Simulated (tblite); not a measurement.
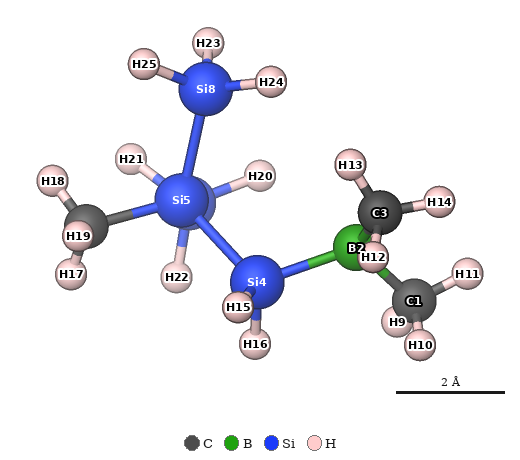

*The structure as given in the input (ball-and-stick view, seen at a tilt; atoms are numbered from 1 in the order of the input).*

# Geometry relaxation, with input and output: C3H17BSi4

- system: C3H17BSi4, SMILES CB(C)[SiH2][Si](C)([SiH3])[SiH3]
- method: GFN2-xTB geometry optimisation, gas phase (tblite 0.8.0)

It belongs to a series of runs on one base structure; here: H on Si replaced by BMe2.

**The program's output**
```
step      E/eV     max force
  0    -629.30175    1.869
  1    -629.55794    1.496
  2    -629.77158    0.792
  3    -629.83920    0.584
  4    -629.95640    0.625
  5    -630.02605    0.715
  6    -630.10001    0.632
  7    -630.16141    0.532
  8    -630.21870    0.454
  9    -630.25926    0.405
 10    -630.28936    0.341
 11    -630.30921    0.311
 12    -630.32278    0.276
 13    -630.33358    0.238
 14    -630.34354    0.186
 15    -630.35276    0.229
 16    -630.36089    0.220
 17    -630.36745    0.183
 18    -630.37266    0.180
 19    -630.37757    0.147
 20    -630.38248    0.182
 21    -630.38639    0.180
 22    -630.38914    0.157
 23    -630.39143    0.123
 24    -630.39356    0.089
 25    -630.39543    0.084
 26    -630.39703    0.110
 27    -630.39844    0.126
 28    -630.39979    0.117
 29    -630.40113    0.089
 30    -630.40231    0.080
 31    -630.40345    0.104
 32    -630.40483    0.120
 33    -630.40636    0.108
 34    -630.40763    0.069
 35    -630.40852    0.063
 36    -630.40925    0.087
 37    -630.41004    0.101
 38    -630.41091    0.084
 39    -630.41169    0.053
 40    -630.41231    0.061
 41    -630.41297    0.090
 42    -630.41382    0.109
 43    -630.41488    0.100
 44    -630.41589    0.055
 45    -630.41653    0.041
 46    -630.41686    0.040
 47    -630.41712    0.045
 48    -630.41742    0.040
 49    -630.41779    0.050
 50    -630.41816    0.044
 51    -630.41847    0.041
 52    -630.41872    0.042
 53    -630.41899    0.042
 54    -630.41931    0.053
 55    -630.41959    0.040
 56    -630.41981    0.035
 57    -630.42001    0.033
 58    -630.42031    0.047
 59    -630.42075    0.063
 60    -630.42123    0.056
 61    -630.42157    0.051
 62    -630.42177    0.033
 63    -630.42193    0.032
 64    -630.42215    0.036
 65    -630.42244    0.056
 66    -630.42283    0.081
 67    -630.42338    0.090
 68    -630.42414    0.084
 69    -630.42499    0.091
 70    -630.42570    0.059
 71    -630.42623    0.049
 72    -630.42677    0.067
 73    -630.42761    0.086
 74    -630.42878    0.090
 75    -630.42997    0.065
 76    -630.43086    0.058
 77    -630.43145    0.065
 78    -630.43163    0.086
 79    -630.43234    0.056
 80    -630.43282    0.043
 81    -630.43344    0.045
 82    -630.43387    0.059
 83    -630.43439    0.056
 84    -630.43506    0.048
 85    -630.43581    0.047
 86    -630.43625    0.049
 87    -630.43671    0.044
 88    -630.43707    0.045
 89    -630.43745    0.041
 90    -630.43794    0.046
 91    -630.43860    0.062
 92    -630.43931    0.058
 93    -630.43986    0.048
 94    -630.44015    0.038
 95    -630.44045    0.050
 96    -630.44074    0.038
 97    -630.44157    0.049
 98    -630.44208    0.062
 99    -630.44351    0.078
100    -630.44509    0.091
101    -630.44703    0.078
102    -630.44833    0.055
103    -630.44911    0.056
104    -630.44943    0.075
105    -630.45007    0.054
106    -630.45050    0.030
107    -630.45102    0.031
108    -630.45125    0.031
109    -630.45152    0.030
110    -630.45179    0.027
111    -630.45196    0.025
112    -630.45212    0.028
113    -630.45228    0.032
114    -630.45250    0.031
115    -630.45279    0.044
116    -630.45311    0.044
117    -630.45340    0.039
118    -630.45368    0.032
119    -630.45396    0.032
120    -630.45423    0.033
121    -630.45446    0.029
122    -630.45465    0.026
123    -630.45486    0.031
124    -630.45512    0.049
125    -630.45539    0.052
126    -630.45562    0.035
127    -630.45581    0.029
128    -630.45601    0.037
129    -630.45628    0.058
130    -630.45663    0.060
131    -630.45696    0.042
132    -630.45721    0.035
133    -630.45743    0.038
134    -630.45764    0.049
135    -630.45781    0.038
136    -630.45789    0.017
137    -630.45793    0.018
138    -630.45796    0.020
139    -630.45800    0.019
140    -630.45803    0.015
141    -630.45807    0.013
142    -630.45810    0.013
143    -630.45813    0.014
144    -630.45815    0.015
145    -630.45818    0.014
146    -630.45822    0.012
147    -630.45826    0.011
148    -630.45829    0.012
149    -630.45832    0.015
150    -630.45836    0.013
151    -630.45839    0.013
152    -630.45844    0.013
153    -630.45848    0.015
154    -630.45852    0.018
155    -630.45859    0.020
156    -630.45869    0.028
157    -630.45882    0.029
158    -630.45893    0.022
159    -630.45902    0.017
160    -630.45910    0.021
161    -630.45921    0.027
162    -630.45937    0.034
163    -630.45953    0.031
164    -630.45967    0.025
165    -630.45977    0.023
166    -630.45986    0.019
167    -630.45995    0.021
168    -630.46002    0.020
169    -630.46008    0.015
170    -630.46013    0.015
171    -630.46017    0.015
172    -630.46023    0.022
173    -630.46030    0.022
174    -630.46037    0.019
175    -630.46044    0.017
176    -630.46052    0.017
177    -630.46060    0.027
178    -630.46069    0.028
179    -630.46076    0.022
180    -630.46083    0.015
181    -630.46092    0.021
182    -630.46105    0.025
183    -630.46119    0.028
184    -630.46134    0.024
185    -630.46145    0.018
186    -630.46155    0.022
187    -630.46166    0.033
188    -630.46178    0.047
189    -630.46196    0.043
190    -630.46214    0.030
191    -630.46231    0.029
192    -630.46245    0.026
193    -630.46272    0.037
194    -630.46295    0.037
195    -630.46316    0.029
196    -630.46328    0.029
197    -630.46345    0.037
198    -630.46364    0.033
199    -630.46385    0.023
200    -630.46394    0.021
201    -630.46408    0.023
202    -630.46420    0.024
203    -630.46433    0.020
204    -630.46443    0.021
205    -630.46454    0.025
206    -630.46464    0.029
207    -630.46475    0.025
208    -630.46487    0.025
209    -630.46496    0.021
210    -630.46515    0.028
211    -630.46543    0.039
212    -630.46586    0.047
213    -630.46630    0.047
214    -630.46663    0.064
215    -630.46376    0.185
216    -630.46698    0.039
217    -630.46715    0.032
218    -630.46775    0.048
219    -630.46793    0.027
220    -630.46819    0.025
221    -630.46839    0.033
222    -630.46860    0.030
223    -630.46873    0.029
224    -630.46884    0.016
225    -630.46889    0.014
226    -630.46893    0.012
227    -630.46896    0.015
228    -630.46899    0.016
229    -630.46902    0.013
230    -630.46905    0.010
231    -630.46906    0.009
```

**Trajectory as extended XYZ (Å, eV, eV/Å), 4 of the 232 frames kept, from step=0 to step=231**
```
25
Properties=species:S:1:pos:R:3:forces:R:3 step=0 energy=-629.30175
C    -2.9914   -1.2507    0.7209   -0.0500   0.8060   0.2290
B    -1.9871   -0.0785    0.3079   -0.7050  -0.7300  -1.5700
C    -2.6890    1.2955   -0.0249   -1.0470  -0.6000   0.5050
Si   -0.5716   -0.6127   -0.9279   -1.1240  -0.6080  -0.0220
Si    1.4416    0.0451   -0.2512    0.3480  -0.2720  -0.6250
C     2.6663   -0.0636   -1.6781    0.9170  -0.2500   0.0330
Si    2.1644   -1.4186    1.2765    0.6070  -0.7740   0.7570
Si    1.4645    2.0501    0.6945    0.8450   1.5050   0.5500
H    -2.4607   -2.1781    1.0074   -0.7910   0.4430  -0.1250
H    -3.6360   -1.4013   -0.1856    0.6780  -0.2190   0.8220
H    -3.6830   -0.8717    1.5033    0.3380  -0.7830  -0.2180
H    -3.1303    1.1480   -1.0597    0.5390   0.4960   1.1830
H    -2.0353    2.1639    0.0058   -0.3790   0.0370  -0.1800
H    -3.5455    1.3923    0.6945    0.5880   0.6040  -0.8190
H    -0.9274   -0.1077   -2.2649    0.0380  -0.1850  -0.0940
H    -0.5344   -2.0995   -0.9520   -0.0410   0.1380  -0.3260
H     2.8629   -1.1357   -1.9066   -0.1050   0.9170  -0.1590
H     3.6123    0.3739   -1.2920   -0.4150  -0.2700  -0.6550
H     2.3328    0.4853   -2.5637    0.3190  -0.3210   0.1750
H     1.3369   -1.2925    2.4927    0.2390  -0.2120  -0.0910
H     3.5848   -1.1637    1.5854   -0.1950  -0.1620   0.1790
H     2.0943   -2.7616    0.6927    0.0050  -0.0780   0.2890
H     2.1669    1.9215    2.0086   -0.3460   0.2850  -0.3300
H     0.1521    2.6588    0.8460   -0.0260   0.1700   0.1610
H     2.3010    2.9258   -0.1633   -0.2360   0.0610   0.3320
25
Properties=species:S:1:pos:R:3:forces:R:3 step=77 energy=-630.43145
C    -2.8914   -1.2647    0.8595    0.0170   0.0310   0.0110
B    -2.2251   -0.1771   -0.0665    0.0120   0.0020  -0.0230
C    -2.8194    1.2830   -0.1167   -0.0100  -0.0300   0.0040
Si   -0.6741   -0.5906   -1.1749    0.0050  -0.0140  -0.0080
Si    1.4046   -0.0275   -0.1914    0.0110   0.0180  -0.0260
C     2.6812   -0.0942   -1.6304   -0.0270   0.0060   0.0120
Si    2.1572   -1.5756    1.3837    0.0070  -0.0310   0.0340
Si    1.4815    2.1545    0.6510   -0.0250   0.0130   0.0080
H    -2.2067   -2.0382    1.2047    0.0240   0.0120  -0.0120
H    -3.6584   -1.7837    0.2800    0.0000   0.0150  -0.0130
H    -3.3990   -0.8507    1.7292   -0.0160  -0.0010   0.0250
H    -3.1798    1.5116   -1.1204    0.0050   0.0110  -0.0160
H    -2.0402    2.0206    0.0824   -0.0370   0.0010   0.0100
H    -3.6408    1.4736    0.5711   -0.0090   0.0030   0.0310
H    -0.6817    0.1040   -2.4792   -0.0160   0.0010  -0.0320
H    -0.5863   -2.0105   -1.5735    0.0150  -0.0270  -0.0110
H     2.6597   -1.0584   -2.1293    0.0020  -0.0360   0.0240
H     3.6967    0.0726   -1.2815    0.0110   0.0020   0.0110
H     2.4680    0.6566   -2.3852   -0.0170   0.0380  -0.0020
H     1.3573   -1.5270    2.6126   -0.0190   0.0120  -0.0120
H     3.5424   -1.3464    1.8060    0.0120  -0.0140   0.0020
H     2.1024   -2.9667    0.9257    0.0040  -0.0020  -0.0040
H     2.1308    2.2368    1.9637    0.0100   0.0050  -0.0260
H     0.1345    2.7103    0.8626    0.0610  -0.0110  -0.0190
H     2.1756    3.1118   -0.2166   -0.0210  -0.0030   0.0310
25
Properties=species:S:1:pos:R:3:forces:R:3 step=154 energy=-630.45852
C    -2.5208   -1.1813    1.0033    0.0030  -0.0050  -0.0050
B    -2.1658   -0.1492   -0.1343    0.0100   0.0000   0.0010
C    -2.9621    1.2093   -0.1894    0.0030  -0.0040  -0.0020
Si   -0.6787   -0.4915   -1.3472    0.0080   0.0000   0.0000
Si    1.3699   -0.0130   -0.2509   -0.0070  -0.0050  -0.0160
C     2.7453   -0.1267   -1.5875    0.0050  -0.0010  -0.0010
Si    1.8733   -1.6304    1.3585   -0.0010  -0.0020   0.0050
Si    1.4824    2.1502    0.6255   -0.0150   0.0020   0.0010
H    -1.6991   -1.8419    1.2774    0.0000   0.0030   0.0090
H    -3.3235   -1.8289    0.6438   -0.0070   0.0010  -0.0020
H    -2.8989   -0.7133    1.9120    0.0020  -0.0120  -0.0020
H    -3.1208    1.5856   -1.1989   -0.0030   0.0070   0.0040
H    -2.3579    1.9649    0.3190   -0.0090   0.0060  -0.0020
H    -3.9247    1.1898    0.3197    0.0030   0.0060   0.0010
H    -0.7118    0.2659   -2.6160    0.0010  -0.0050  -0.0060
H    -0.5752   -1.8911   -1.8136   -0.0070   0.0070  -0.0010
H     2.7549   -1.1053   -2.0589   -0.0020  -0.0020   0.0040
H     3.7330    0.0438   -1.1668    0.0030   0.0010   0.0000
H     2.5927    0.6087   -2.3724    0.0000   0.0000   0.0010
H     0.9487   -1.5216    2.4928    0.0030  -0.0010   0.0050
H     3.2205   -1.5297    1.9272    0.0060  -0.0040   0.0040
H     1.7515   -3.0070    0.8685   -0.0010   0.0000   0.0010
H     2.3334    2.2632    1.8137    0.0050   0.0000   0.0040
H     0.1523    2.6075    1.0516    0.0060  -0.0010   0.0030
H     1.9704    3.1662   -0.3105   -0.0050   0.0060  -0.0060
25
Properties=species:S:1:pos:R:3:forces:R:3 step=231 energy=-630.46906
C    -2.5484   -1.2263    0.9067    0.0010  -0.0040  -0.0020
B    -2.1401   -0.1442   -0.1646   -0.0020   0.0080   0.0000
C    -2.8649    1.2551   -0.1528    0.0000   0.0010   0.0010
Si   -0.6580   -0.4918   -1.3821   -0.0020   0.0000   0.0040
Si    1.3693   -0.0222   -0.2435   -0.0010   0.0030   0.0000
C     2.7795   -0.1500   -1.5410    0.0000   0.0010   0.0010
Si    1.8152   -1.6082    1.4151   -0.0010  -0.0020   0.0020
Si    1.4247    2.1531    0.6083   -0.0010  -0.0020  -0.0070
H    -1.7110   -1.8332    1.2500    0.0070  -0.0020   0.0040
H    -3.2493   -1.9245    0.4437   -0.0090   0.0000  -0.0020
H    -3.0539   -0.8211    1.7824    0.0010   0.0010  -0.0010
H    -3.0183    1.6775   -1.1449    0.0010   0.0030   0.0040
H    -2.2165    1.9606    0.3730    0.0000  -0.0020   0.0000
H    -3.8208    1.2657    0.3695    0.0030  -0.0020  -0.0040
H    -0.6726    0.2781   -2.6436    0.0000   0.0000   0.0000
H    -0.5653   -1.8851   -1.8674    0.0010  -0.0020   0.0000
H     2.8053   -1.1369   -1.9941    0.0010   0.0020  -0.0010
H     3.7565    0.0345   -1.1016   -0.0020   0.0010   0.0050
H     2.6397    0.5706   -2.3418    0.0030  -0.0040  -0.0020
H     1.0320   -1.3117    2.6203   -0.0010  -0.0010  -0.0030
H     3.2125   -1.6822    1.8524   -0.0010  -0.0010  -0.0030
H     1.4487   -2.9740    1.0245    0.0040   0.0020   0.0010
H     2.6976    2.5544    1.2144   -0.0020   0.0010  -0.0010
H     0.4142    2.2957    1.6646    0.0000   0.0000   0.0020
H     1.1130    3.1903   -0.3811    0.0000  -0.0030   0.0010
```

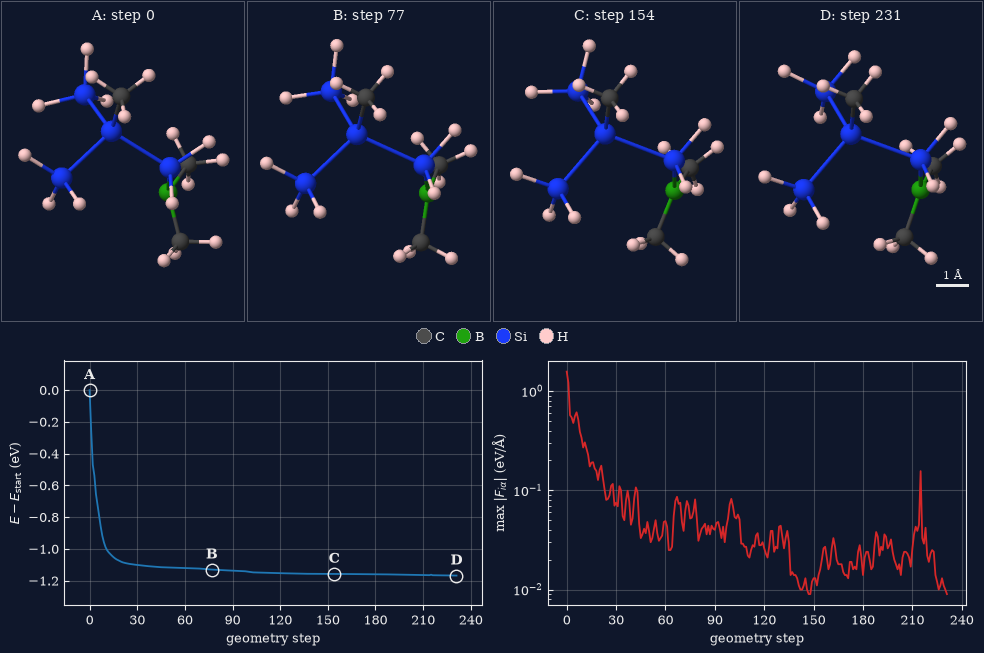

*Frames of the relaxation (ball-and-stick view, seen at a tilt) above the curves, on which the letters mark them (steps are counted from 0).*

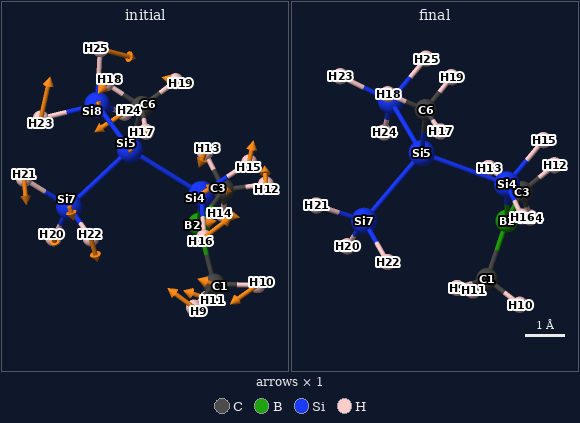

*Before (left) and after (right) the relaxation, at one scale (ball-and-stick view, seen at a tilt). The orange arrows give the displacements, at true length.*

Over 231 geometry steps the energy falls by 1.167 eV. The largest force component goes from 1.6 to 0.009 eV/Å. H25 moves most after the best rigid fit: 1.24 Å. Largest moves by element: H 1.24 Å, B 0.50 Å, C 0.49 Å, Si 0.48 Å. Distances before and after: Si4–Si5 2.223 → 2.372 Å, Si5–Si8 2.217 → 2.337 Å, Si5–Si7 2.236 → 2.338 Å, C3–H12 1.135 → 1.089 Å. Among the angles that change: B2–C3–H12 104.6° → 113.7°, B2–C3–H14 106.2° → 114.6°, B2–Si4–H15 107.8° → 115.6°. (Atoms are counted from 1 in the order of the input.)

This output came from the following input.

**Input**
```
{"job": {"kind": "relax", "xc": "GFN2-xTB", "basis": "xTB"}, "charge": 0, "multiplicity": 1}
C     -2.991400    -1.250700     0.720900
B     -1.987100    -0.078500     0.307900
C     -2.689000     1.295500    -0.024900
Si    -0.571600    -0.612700    -0.927900
Si     1.441600     0.045100    -0.251200
C      2.666300    -0.063600    -1.678100
Si     2.164400    -1.418600     1.276500
Si     1.464500     2.050100     0.694500
H     -2.460700    -2.178100     1.007400
H     -3.636000    -1.401300    -0.185600
H     -3.683000    -0.871700     1.503300
H     -3.130300     1.148000    -1.059700
H     -2.035300     2.163900     0.005800
H     -3.545500     1.392300     0.694500
H     -0.927400    -0.107700    -2.264900
H     -0.534400    -2.099500    -0.952000
H      2.862900    -1.135700    -1.906600
H      3.612300     0.373900    -1.292000
H      2.332800     0.485300    -2.563700
H      1.336900    -1.292500     2.492700
H      3.584800    -1.163700     1.585400
H      2.094300    -2.761600     0.692700
H      2.166900     1.921500     2.008600
H      0.152100     2.658800     0.846000
H      2.301000     2.925800    -0.163300
```

The first line tells a small driver script what to run in tblite; the rest is the geometry in Å.

Launched with:
```bash
OMP_NUM_THREADS=1 python <driver script> task.json out
```

**Results in brief**

```csv
quantity,value
outcome,converged
total energy,−630.4691 eV
hardware,"1 CPU thread, shared host"
wall time,3.5 s
peak memory,0.18 GiB
```

Hardware used: one thread of Arm Neoverse V1. The machine was shared with other jobs.
